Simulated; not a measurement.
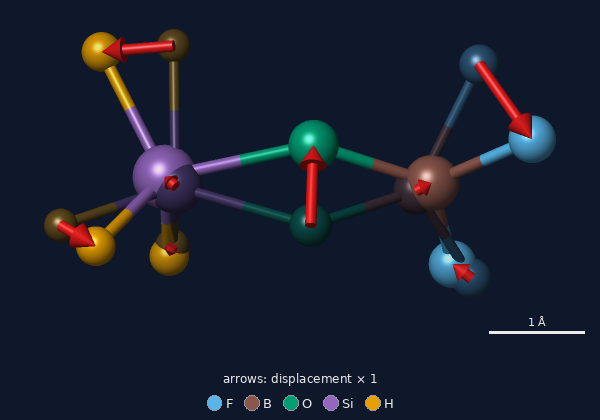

A relaxation of BSiH₃OF₂ (coarse preliminary run). The starting structure is drawn faded, the final one solid; red arrows show the displacements, at their true length. The two geometries are superimposed by the best rigid fit.

Style: ball-and-stick. Shown at a tilt.

The start comes from a force field.

Level of theory: RKS PBE-D4/def2-SVP.

Input file:
```yaml
crystal:
  periodic: [false, false, false]
  atoms:
    - {symbol: F, position_ang: [1.965600, -1.357500, 0.554700]}
    - {symbol: B, position_ang: [0.472000, -1.216000, 0.574700]}
    - {symbol: F, position_ang: [-0.363500, -2.360500, 0.217700]}
    - {symbol: O, position_ang: [-0.088000, 0.016300, 1.068300]}
    - {symbol: Si, position_ang: [-0.426100, 0.979800, -0.333500]}
    - {symbol: H, position_ang: [-1.071800, 2.258100, 0.097500]}
    - {symbol: H, position_ang: [0.880000, 1.310000, -0.962200]}
    - {symbol: H, position_ang: [-1.276100, 0.312700, -1.273000]}
basis:
  gaussian: {orbitals: def2-SVP}
hamiltonian: {xc: pbe, dispersion: d4}
relax: {f_tol: 0.03, max_steps: 200}
```

Q: Describe the change and its energy.

A: The atom that moves furthest after the best rigid fit is F1 (1.07 Å). By element the largest moves are F 1.07 Å, O 0.95 Å, H 0.79 Å, B 0.18 Å, Si 0.17 Å. Among the contacts that change: F1–B2 1.500 → 1.332 Å, B2–F3 1.461 → 1.338 Å, B2–O4 1.441 → 1.351 Å, Si5–H8 1.432 → 1.501 Å. Bond angles that change, for instance: B2–O4–Si5 105.9° → 135.0°, O4–Si5–H8 112.8° → 110.5°, H6–Si5–H7 108.1° → 110.2°. Among other motions, groups turn about B2–O4 by about 85°, O4–Si5 by about 65°. The energy falls by 31.1 kcal/mol in 14 accepted moves (15 points after the start). The largest force component goes from 4.7 to 0.0043 eV/Å. The line search rejected the trial step at point 8 of the run, counted from 0. The run took of the order of 24 core-seconds on a shared host.
